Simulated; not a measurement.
## Electronic structure of BFH₄O₂Si (SMILES O[SiH2]B(O)F) in real space

```
atom    x (Å)    y (Å)    z (Å)
   O   1.1525   0.6501   1.7030
  Si   0.8376  -0.4398   0.5002
   B  -0.7015   0.1940  -0.6709
   O  -0.9680  -0.3816  -1.8590
   F  -1.4885   1.1969  -0.2504
   H   0.4010   1.0981   2.0929
   H   2.0933  -0.5798  -0.2781
   H   0.4933  -1.7816   1.0563
   H  -1.7313  -0.0026  -2.3111
```

Geometry: PBE0-D4/def2-TZVP.

Method: RKS PBE0-D4/def2-TZVPP.

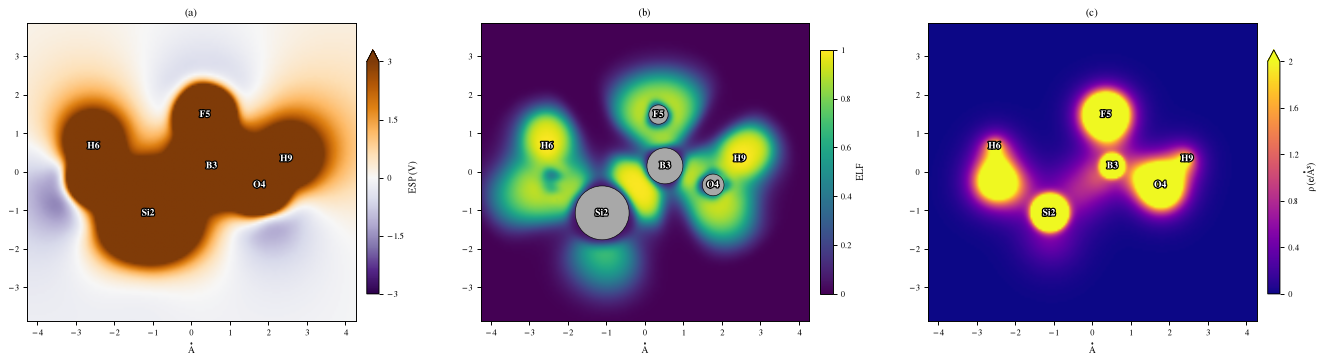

Figure 1. (a) molecular electrostatic potential; (b) electron localisation function; (c) electron density on the plane of atoms O4, B3 and F5. Grey discs cover the atomic cores in the ELF map.

Q: Interpret the plot.

A:
- The section cuts through Si, B, O, F and H sites.
- B–F (1.34 Å): the density is about 2.1 e/Å³ at the midpoint; the ELF peaks at about 0.85 between the atoms, as expected for a polar covalent bond.
- B–O (1.35 Å): the density is about 2.2 e/Å³ at the midpoint; the ELF peaks at about 0.90 between the atoms (a polar covalent bond).
- Si–B (2.04 Å): ρ at the midpoint is about 0.81 e/Å³; the ELF peaks at about 1 between the atoms: a shared electron pair.
- O–H (0.96 Å): ρ is about 3.8 e/Å³ halfway; the ELF climbs to about 1 towards the hydrogen, as it does in any bond to H; an ordinary covalent bond to hydrogen.
- The ELF also peaks beside O4, O1 and F5, away from the bonds: lone-pair regions.
- In this plane, outside the dense part of the molecule, the potential is most negative (−1.6 V) near O1, which lies off the plane.

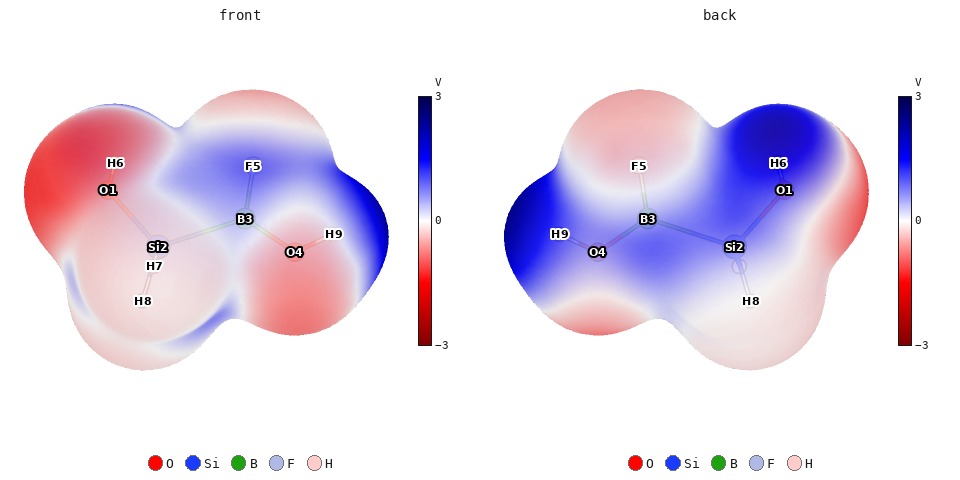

Figure 2. The molecular electrostatic potential painted on the density surface at 0.001 e/bohr³, seen from the front and from behind; red is negative and blue positive.

Q: Where is the surface potential most negative and most positive?

A: The most negative region (about −1.2 V, or −28 kcal/mol for a unit charge) lies over O1, the most positive (about +2.3 V, or +53 kcal/mol for a unit charge) over H9. O1 is a likely acceptor of a hydrogen bond.

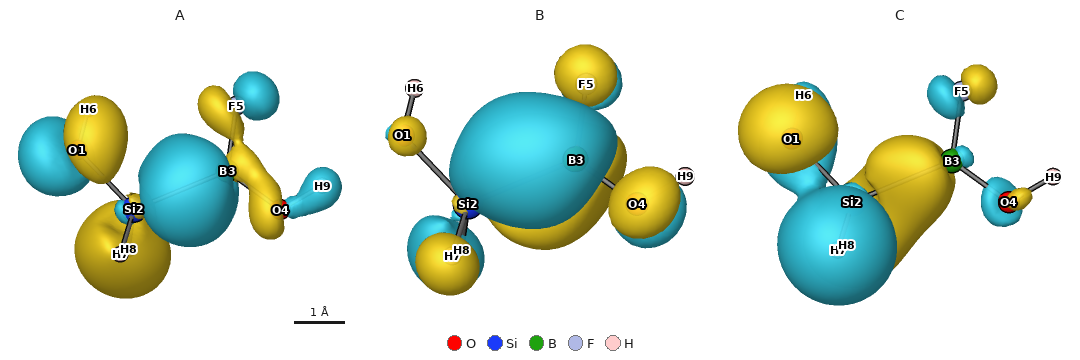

Figure 3. Three frontier orbitals at ±0.1 Å⁻³ᐟ² (yellow and cyan are the two phases), in no order.

Q: Which picture is the HOMO−1, the HOMO and the LUMO?

A: C is the HOMO−1 (−8.90 eV). By Hirshfeld shares it lies mainly on Si2 (about 30 %), O1 (about 25 %), H7 (about 20 %), H8 (about 10 %) and B3 (about 5 %). A is the HOMO (−8.21 eV). Its weight (Hirshfeld) is mainly on Si2 (about 25 %), O1 (about 25 %), B3 (about 25 %) and H8 (about 15 %). B is the LUMO (−0.54 eV). Its weight (Hirshfeld) is mainly on B3 (about 45 %), Si2 (about 25 %), O4 (about 10 %) and F5 (about 10 %).

Q: What is the HOMO–LUMO gap?

A: 7.67 eV between the orbital energies.

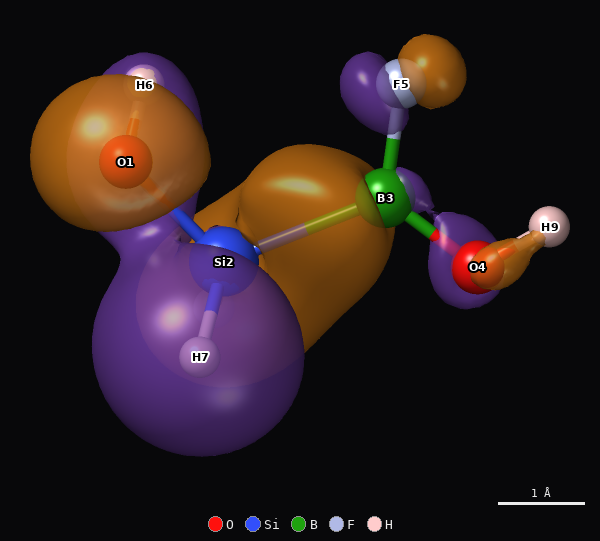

Figure 4. The HOMO−1 at ±0.08 Å⁻³ᐟ² (orange and purple are the two phases), seen across its widest extent.

Q: Describe this orbital and give its energy.

A: By Hirshfeld shares it lies mainly on Si2 (about 30 %), O1 (about 25 %), H7 (about 20 %), H8 (about 10 %) and B3 (about 5 %). Its energy is −8.90 eV.

Cost: a run of the PBE0-D4/def2-TZVPP single point behind this (9 atoms in its input) took 3.3 s (wall time) on 2 threads of Arm Neoverse V2. Command: `dft run in.yaml --threads 2 --pin off --events-out ev --progress --plain --max-ram 4352MiB`. The host was shared with other jobs. The program was a development build.
